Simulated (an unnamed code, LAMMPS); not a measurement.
# Glassy CaAl2SiO6 (130 atoms): cheaper and dearer calculations compared, part 3 of 3

One fixed geometry of glassy CaAl2SiO6 (130 atoms) is solved on a ladder of settings. A setting counts as converged where the r.m.s. difference of forces stays under 1 % of the r.m.s. force.

unnamed code; Kohn-Sham DFT, PBE, PAW (set soft_2), plane waves.

The cell: 26 Al, 13 Ca, 78 O and 13 Si. The quench rate of 10 K/ps is orders of magnitude faster than experiment. The network of bonds at the start is that of the classical potential that made the cell. The Brillouin zone is sampled at Γ only, in a cell whose shortest periodic width is 12 Å.

So far. Step 9 (Functional PBEsol): Forces differ from the reference by 41 meV/Å r.m.s., 3.2 % of their size; the pressure by -3.4 GPa and the gap by -0.090 eV. Step 10 (A run with a doubtful setting): The change made on purpose: total_charge = -6.

## Step 11: A repeat

The input is that of the reference in all keys that bear on the result, so the run is a repeat.

Input file input.yaml:

```yaml
crystal:
  lattice:
    - [11.7561, 0.0, 0.0]
    - [0.0, 11.7561, 0.0]
    - [0.0, 0.0, 11.7561]
  atoms:
    [... the 130 atom lines of step 3 ...]
kpoints:
  mp_grid: { grid: [1, 1, 1] }
hamiltonian:
  xc: pbe
scf:
  occupations: { method: fermi_dirac, width: 0.05 }
output:
  forces: true
  stress: true
  populations: true
  dos:
    method: { smearing: { sigma: 0.1 } }
    de: 0.1
    projected: { site_lists: { Al: [Al], Ca: [Ca], O: [O], Si: [Si] } }
  eigenvalues: true
```

On the command line:

```
$ dft run input.yaml --threads 8 --pin off --max-ram 15872MiB --backend cpu --events-out ev --progress --plain --runs-dir out
```

Numbers of over 12 decimals in the logs are rounded to 6 here.

The program printed:

```text
[...]
Crystal: 130 atoms, lattice volume = 1624.762 Å³
Basis set: ecut = 420 eV, 31559 PW (Γ), exchange–correlation on 160×160×160 points (8 copies of the dense FFT grid, shifted against one another)
Bands: 494, of which v1, the nominal top of the filled ones, is band 364 counted from 1 (363 counted from 0)
Symmetry: 1 space group operations
[...]
k-points: 1
[...]
SCF iter   1: F=—  HF=-90289.048269 eV  |F-HF|=—  |Δ(HF+E_count)|=         —  Δρ=2.17e-3  dr2=1.24e-1  ethr=1.77e-3  ⟨swp⟩=7.0  Hψ=2379  notcnv=0  defer=99
[...]
SCF iter   8: F=—  HF=-90289.041695 eV  |F-HF|=—  |Δ(HF+E_count)|=   2.41e-6  Δρ=9.98e-6  dr2=1.46e-6  ethr=5.34e-10  ⟨swp⟩=2.0  Hψ=674  notcnv=0  defer=121
SCF iter   9: F=-90289.041695 eV  HF=-90289.041695 eV  |F-HF|=4.07e-8  |Δ(HF+E_count)|=   2.48e-7  Δρ=2.37e-6  dr2=9.28e-8  ethr=1.37e-11  ⟨swp⟩=16.0  Hψ=3076  notcnv=0
SCF 1 converged in 9 iterations: F = -90289.041695 eV  dr2 = 9.28e-8
[...]
SCF converged after 9 iterations
Free energy (F): -90289.041695 eV
[...]
Internal energy: -90289.041695 eV  (E = F + TS)
E sigma→0 (E₀):  -90289.041695 eV
Fermi energy:    6.930247 eV
[...]
Σ components = -90289.041695   (vs F -90289.041695, Δ=0.00e0)
--- Forces (eV/Å), atoms counted from 1 ---
  atom   1  Al     1.18916813    -0.41897072     0.98053407
  atom   2  Al     1.26357659    -0.29611432    -0.11141480
  atom   3  Al    -1.97773910     1.24152872    -0.78958209
  atom   4  Al    -1.08906049    -0.78867680     0.22485218
[...]
atom 130  Si     2.50413207    -1.59397854     0.73036380
  max |Σ_I F_I| component: 1.70e-4 eV/Å
--- Stress (GPa, compression-positive) ---
        6.261667       0.310256      -1.175389
        0.310261       4.251948      -1.144359
       -1.175396      -1.144362       5.400617
  P = ⅓ Tr σ = 5.3047 GPa (53.047 kbar)
--- Band table (eV) ---
[...]
--- Löwdin populations: 130 sites ---
  site symbol       q [e]
     0     Al      1.7132
     1     Al      1.7459
     2     Al      1.6683
[...]
129     Si      2.2940
  spilling = 0.011825 (of n_electrons = 728.000000)
```

It took 20 s on 8 threads of Arm Neoverse V2, shared host; peak memory 2.4 GiB; 2.5 min of CPU time.

Forces differ from the reference by 0.001 meV/Å r.m.s., 0 % of their size.

## Step 12: All settings compared

Differences are against the plane-wave reference (Kohn-Sham DFT, PBE, PAW (set soft_2), plane waves), whose r.m.s. force component is 1.27 eV/Å. Energies are set beside the reference only for runs with its functional, potentials and electron count. The program adds a Pulay correction for the finite basis to its stress, so pressure follows the cutoff otherwise than in a code without one. Times are for 8 threads of Arm Neoverse V2, shared host. The reference's time includes grids, which some other runs skip.

| run | Δ force, r.m.s. (meV/Å) | share of r.m.s. force (%) | Δ energy (meV/atom) | Δ pressure (GPa) | Δ gap (eV) | cycles | time | host memory (GiB) |
| --- | --- | --- | --- | --- | --- | --- | --- | --- |
| reference | - | - | - | - | - | 9 | 21 s | 2.4 |
| support functions high | 0.661 | 0.052 | -4.87 | 0.0036 | 6.0e-4 | 21 | 11 min | 14 |
| dispersion D3(BJ)+ATM | 6.85 | 0.539 | - | -2.15 | 0 | 9 | 20 s | 2.4 |
| cutoff 250 eV | 136 | 10.7 | 1168 | 2.38 | -0.106 | 11 | 12 s | 1.4 |
| own harder PAW set (930 eV) | 7.16 | 0.564 | - | -0.0047 | 0.0028 | 13 | 90 s | 8.1 |
| accuracy high | 0.019 | 0.0015 | 0 | 0 | 0 | 12 | 23 s | 2.6 |
| functional PBEsol | 40.5 | 3.19 | - | -3.39 | -0.0903 | 10 | 20 s | 2.4 |
| repeat of the reference | 0.001 | 0 | 0 | 0 | 0 | 9 | 20 s | 2.4 |

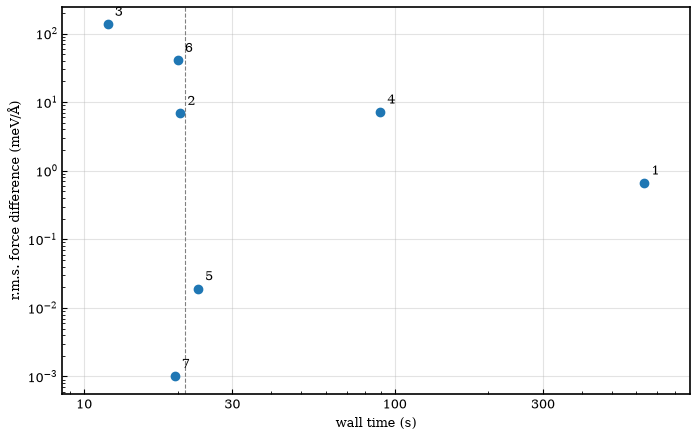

Force difference from the reference against wall time; the dashed line marks the reference's time. Points: 1 support functions high; 2 dispersion D3(BJ)+ATM; 3 cutoff 250 eV; 4 own harder PAW set (930 eV); 5 accuracy high; 6 functional PBEsol; 7 repeat of the reference.

## Step 13: The reference in detail

With the settings judged, the reference run is read for its physics.

Length of the force by element:

| element | coordination | atoms | mean length of the force (eV/Å) | spread | least | most |
| --- | --- | --- | --- | --- | --- | --- |
| Al | all | 26 | 2.15 | 0.802 | 0.713 | 3.83 |
| Ca | all | 13 | 0.862 | 0.461 | 0.302 | 1.85 |
| O | all | 78 | 1.97 | 0.935 | 0.309 | 4.21 |
| Si | all | 13 | 2.75 | 0.949 | 0.685 | 4.03 |

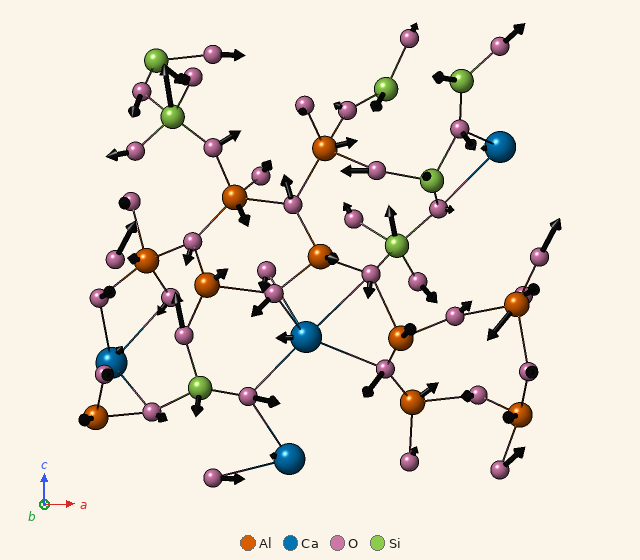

Forces as arrows; the longest in the cell is 4.21 eV/Å. Drawn is a slice 4 Å thick, seen along the normal of the ac plane. Bonds to atoms that aren't drawn are left out.

Löwdin charges by element (they lack the spilled electrons, 0.066 e an atom on average):

| element | coordination | atoms | mean charge (e) | spread | least | most |
| --- | --- | --- | --- | --- | --- | --- |
| Al | all | 26 | 1.29 | 0.0371 | 1.21 | 1.35 |
| Ca | all | 13 | 1.79 | 0.0189 | 1.76 | 1.82 |
| O | all | 78 | -0.899 | 0.0705 | -1.11 | -0.774 |
| Si | all | 13 | 1.69 | 0.0341 | 1.61 | 1.74 |

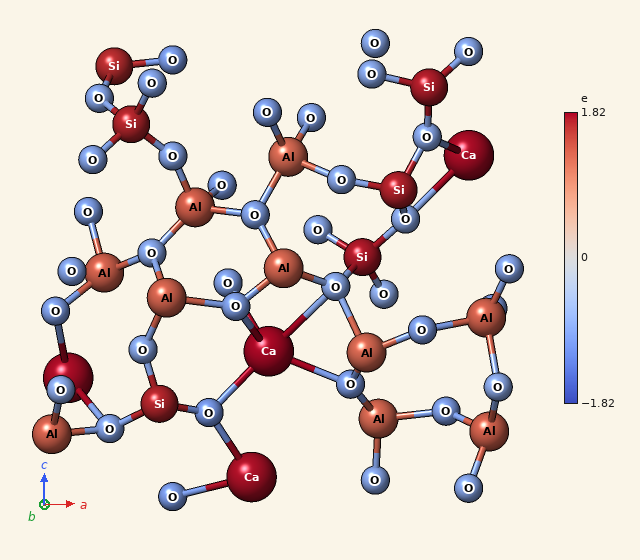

Atoms coloured by Löwdin charge. Drawn is a slice 4 Å thick, seen along the normal of the ac plane. Bonds to atoms that aren't drawn are left out.

Density of states as counts of states in windows of 1 eV (from the Fermi level), total and the larger projections:

| from (eV) | to (eV) | total | O p | Al p | O s |
| --- | --- | --- | --- | --- | --- |
| -18 | -17 | 22.9 | 0.1 | 2.4 | 18.7 |
| -17 | -16 | 0.4 | 0.0 | 0.0 | 0.3 |
| -16 | -12 | 0.0 | 0.0 | 0.0 | 0.0 |
| -12 | -11 | 1.7 | 1.1 | 0.0 | 0.1 |
| -11 | -10 | 6.1 | 4.2 | 0.1 | 0.3 |
| -10 | -9 | 6.7 | 4.7 | 0.2 | 0.4 |
| -9 | -8 | 29.3 | 21.7 | 1.1 | 1.0 |
| -8 | -7 | 35.4 | 27.5 | 2.0 | 0.9 |
| -7 | -6 | 52.6 | 42.2 | 3.9 | 1.4 |
| -6 | -5 | 73.9 | 62.4 | 4.5 | 1.8 |
| -5 | -4 | 84.9 | 76.4 | 3.3 | 1.1 |
| -4 | -3 | 89.1 | 83.1 | 1.7 | 0.7 |
| -3 | -2 | 70.8 | 67.3 | 1.0 | 0.3 |
| -2 | -1 | 17.6 | 16.8 | 0.2 | 0.1 |
| -1 | 1 | 0.0 | 0.0 | 0.0 | 0.0 |
| 1 | 2 | 2.0 | 0.1 | 0.0 | 0.4 |
| 2 | 3 | 8.2 | 0.4 | 0.3 | 0.3 |
| 3 | 4 | 44.4 | 2.3 | 4.5 | 2.3 |
| 4 | 5 | 59.4 | 3.2 | 6.3 | 2.9 |

Between -26 and -18 eV lie 211 more states.

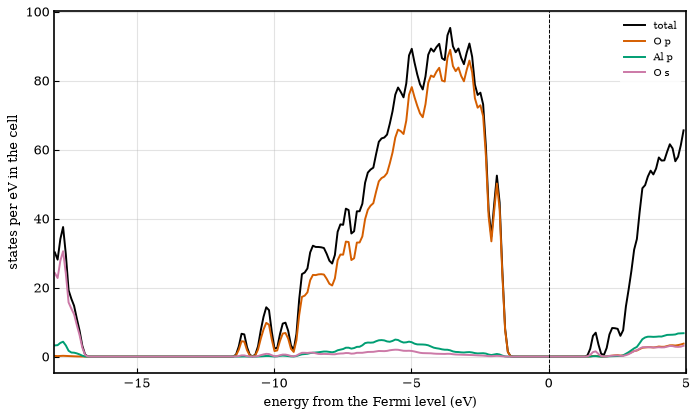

Total and projected density of states, with the broadening of the input.

The levels nearest the highest filled one (over half full), pooled over k-points and spins:

| level less the highest filled one (eV) | occupation |
| --- | --- |
| -0.161 | 2 |
| -0.125 | 2 |
| -0.112 | 2 |
| -0.104 | 2 |
| -0.0165 | 2 |
| 0 | 2 |
| 3.40 | 0 |
| 4.00 | 0 |
| 4.23 | 0 |
| 4.56 | 0 |
| 4.60 | 0 |
| 4.76 | 0 |

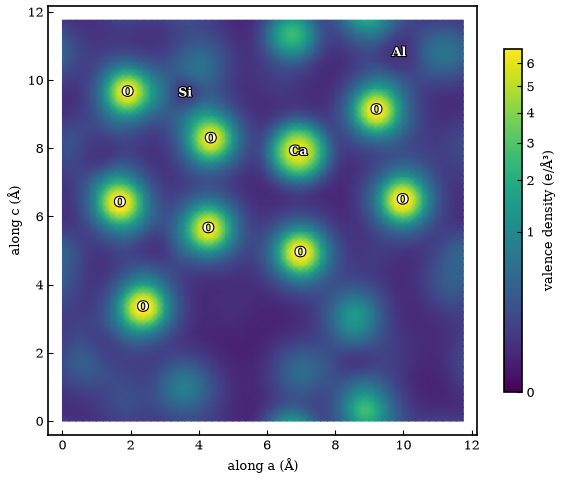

Valence density in the ac plane at fractional y = 0.050, with atoms of Al and Ca and O and Si within 0.2 Å of it. It is the smooth field of the valence electrons, not physical close to the nuclei. The colour scale is stretched toward low values.

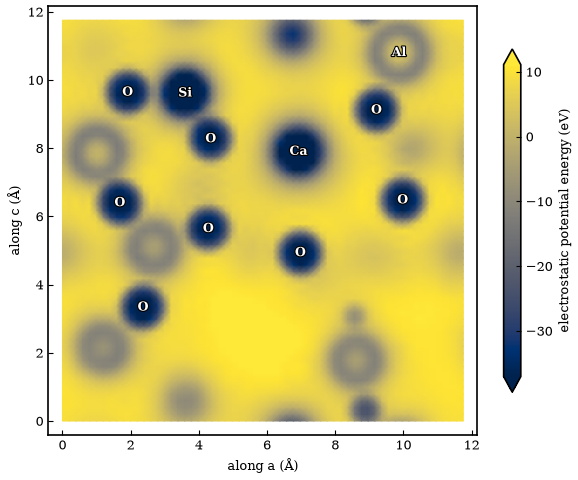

Electrostatic potential energy in the ac plane at fractional y = 0.050, with atoms of Al and Ca and O and Si within 0.2 Å of it. With pseudopotentials it is smooth inside the atoms' cores, unlike the true potential.

Mean Löwdin charges: Al +1.29, Ca +1.79, O -0.90, Si +1.69 e (they miss 1.2 % of the electrons, so they add up to more than the cell's charge).

## Step 14: Structure statistics

These statistics describe the geometry on which the runs were made.

Density 2.90 g/cm³, 12.50 Å³ an atom.

Pair distribution functions g(r), in bins of 0.2 Å:

| r (Å) | total | O-O | O-Al | O-Ca | O-Si | Al-Al | Al-Ca |
| --- | --- | --- | --- | --- | --- | --- | --- |
| 1.50 | 0.69 | 0.00 | 0.00 | 0.00 | 5.75 | 0.00 | 0.00 |
| 1.70 | 2.41 | 0.00 | 6.67 | 0.00 | 6.74 | 0.00 | 0.00 |
| 1.90 | 0.99 | 0.00 | 4.04 | 0.00 | 0.19 | 0.00 | 0.00 |
| 2.10 | 0.05 | 0.00 | 0.16 | 0.14 | 0.00 | 0.00 | 0.00 |
| 2.30 | 0.27 | 0.00 | 0.00 | 2.24 | 0.00 | 0.00 | 0.00 |
| 2.50 | 0.89 | 1.33 | 0.05 | 3.27 | 0.00 | 0.30 | 0.00 |
| 2.70 | 1.35 | 3.11 | 0.26 | 1.30 | 0.00 | 0.26 | 0.00 |
| 2.90 | 1.16 | 1.91 | 0.49 | 1.14 | 0.08 | 2.47 | 0.66 |
| 3.10 | 1.27 | 1.52 | 0.51 | 0.73 | 0.41 | 4.35 | 2.17 |
| 3.30 | 1.04 | 1.00 | 0.85 | 0.34 | 0.64 | 3.00 | 2.83 |
| 3.50 | 0.85 | 0.73 | 0.87 | 0.46 | 1.21 | 0.65 | 0.95 |
| 3.70 | 0.88 | 0.56 | 1.07 | 0.80 | 1.21 | 0.14 | 2.12 |
| 3.90 | 1.14 | 0.59 | 1.68 | 1.20 | 1.75 | 0.62 | 1.64 |
| 4.10 | 1.08 | 0.57 | 1.51 | 1.40 | 1.70 | 0.57 | 1.02 |
| 4.30 | 1.10 | 0.82 | 1.65 | 0.83 | 1.55 | 0.51 | 0.21 |
| 4.50 | 1.02 | 0.75 | 1.50 | 1.10 | 1.13 | 0.47 | 0.94 |
| 4.70 | 1.01 | 1.16 | 0.97 | 1.32 | 0.61 | 0.77 | 0.88 |
| 4.90 | 0.90 | 1.24 | 0.56 | 1.09 | 0.54 | 0.96 | 0.80 |
| 5.10 | 1.02 | 1.45 | 0.46 | 1.23 | 0.77 | 1.24 | 0.59 |
| 5.30 | 1.00 | 1.31 | 0.64 | 0.89 | 0.77 | 1.22 | 0.88 |
| 5.50 | 0.91 | 1.11 | 0.76 | 0.84 | 0.78 | 1.33 | 0.63 |
| 5.70 | 0.94 | 0.92 | 0.94 | 0.87 | 0.94 | 0.95 | 0.64 |

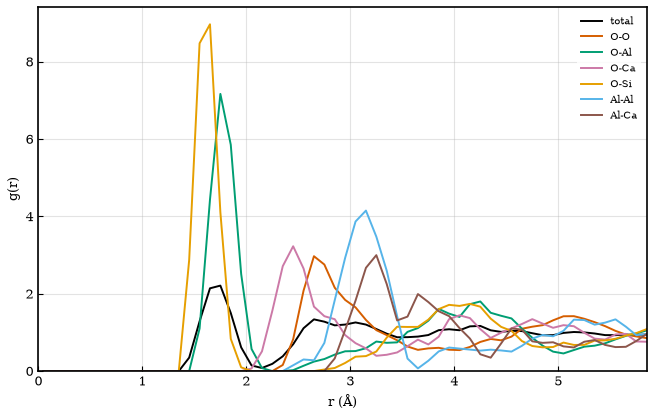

Pair distribution functions, lightly smoothed.

The surroundings of Ca39, one of the 13 Ca atoms, nearest first, numbered as they follow in the input and with coordinates relative to it.

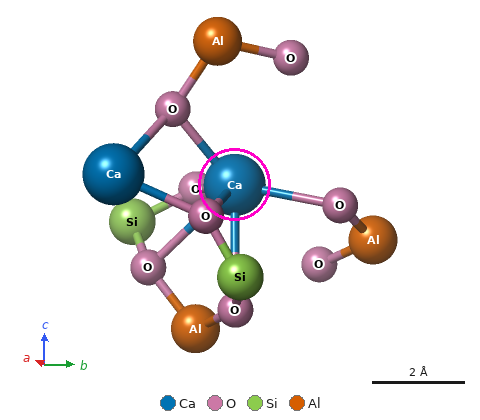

The atoms of the table, within 3.4 Å (arrows a, b, c point along x, y, z); some may hide others; the central atom is ringed.

| atom | x | y | z | distance (Å) | Löwdin charge (e) | Fx | Fy | Fz (eV/Å) |
| --- | --- | --- | --- | --- | --- | --- | --- | --- |
| Ca39 | 0.00 | 0.00 | 0.00 | 0.00 | 1.81 | 0.25 | 1.21 | -0.69 |
| O68 | 0.80 | -1.30 | 1.58 | 2.19 | -1.11 | -0.06 | -0.61 | 0.76 |
| O97 | 2.26 | -0.25 | -0.84 | 2.43 | -0.99 | -0.17 | -1.85 | 3.51 |
| O66 | 0.41 | 2.41 | -0.43 | 2.48 | -0.94 | 1.02 | -0.39 | 0.98 |
| O47 | -2.20 | -1.20 | 0.03 | 2.51 | -0.89 | -0.02 | 0.89 | 1.72 |
| O60 | -0.60 | -1.95 | -1.81 | 2.73 | -0.89 | 1.08 | -0.40 | 0.86 |
| O64 | 0.72 | 0.22 | -2.78 | 2.88 | -0.86 | -2.85 | 0.34 | -0.64 |
| O73 | -2.05 | 1.60 | -1.57 | 3.03 | -0.90 | 0.51 | 0.58 | 1.08 |
| O72 | 0.14 | 1.18 | 2.80 | 3.04 | -0.84 | 0.58 | -0.76 | -1.20 |
| Si128 | 2.12 | 0.53 | -2.15 | 3.07 | 1.69 | 1.08 | -0.76 | -2.68 |
| Si125 | -1.68 | -2.51 | -0.74 | 3.11 | 1.73 | -1.90 | 0.41 | -2.77 |
| Al9 | 1.01 | -0.32 | 3.07 | 3.25 | 1.21 | -0.35 | 0.28 | -1.18 |
| Al12 | -1.06 | 2.93 | -1.07 | 3.29 | 1.27 | 0.65 | -3.06 | 1.08 |
| Al23 | -0.56 | -0.86 | -3.13 | 3.29 | 1.28 | -0.56 | 0.82 | -0.37 |
| Ca29 | 2.48 | -2.29 | 0.01 | 3.37 | 1.79 | -0.18 | -0.11 | 0.22 |

## Step 15: What came out

- free energy per atom: -694.5311 eV/atom
- pressure: 5.305 GPa
- r.m.s. force component: 1.27 eV/Å
- gap (highest filled to lowest empty level): 3.404 eV
- wall time of the 9 DFT runs: 14 min

In words: Tightening the reference moves its forces by 0.0015 % with the preset high at the same cutoff, within the tolerance. No finished run tests a higher cutoff or a denser k-mesh on its own, so convergence there is open. Of the other numerical variants, support functions high (0.052 %) stays within 1 % of the reference; cutoff 250 eV (11 %) lies over 1 %. Among the changes of functional, dispersion, potentials or spin set against this reference, functional PBEsol moves the forces most, by 41 meV/Å r.m.s. (3.2 %). At 130 atoms the run with support functions high takes roughly 30 times the time of plane waves (whose run also made extra analyses, so the like-for-like ratio is larger), in 21 SCF cycles against 9. In energy the support functions at preset levels lie below plane waves at 420 eV. Their grid holds more waves than that cutoff, so part of the difference is likely the reference's own basis error.

The highest filled and lowest empty levels differ by 3.40 eV (at Γ alone); a semilocal functional tends to put such gaps too low. In a disordered cell it changes from sample to sample, and tail or defect levels can set it.

**Limits.** The force components of 1.3 eV/Å r.m.s. hold both thermal displacement and the mismatch between the potential that made the cell and DFT. The pressure of 5.3 GPa is that of one thermal frame, in which the classical model's bond lengths enter as well as the volume, without the kinetic term.

Calculation beside experiment:

| quantity | measured | this cell | difference | method of the measurement |
| --- | --- | --- | --- | --- |
| nearest Si–O distance | 1.6 Å | 1.61 Å | +0.6 % | high-energy XRD, Gaussian fit to PDF |
| nearest Al–O distance | 1.75 Å | 1.76 Å | +0.6 % | high-energy XRD, Gaussian fit to PDF |
| nearest Ca–O distance | 2.34 Å | 2.47 Å | +5.6 % | high-energy XRD, Gaussian fit to PDF |

The cell differs from the measured distances by up to 5.6 %. Distances of this cell are positions of the first main peak of g(r), or bond means where the peak is narrow; means over all bonds within a cutoff lie farther out for broad shells. The network comes from the model that made the cell; DFT did not move the atoms, so distances and counts test that model. Our coordination numbers hang on a cutoff, and experiments count neighbours in their own ways.

[Logs are printed without paths, hosts, clocks, repeated set-up lines and the standing remarks that a program may print on its own settings, such as how far it seeks lower states.]

[Hosts, paths, dates, database ids (printed as entryN), source tags and the programs' standing remarks are cut or masked in the printed files.]
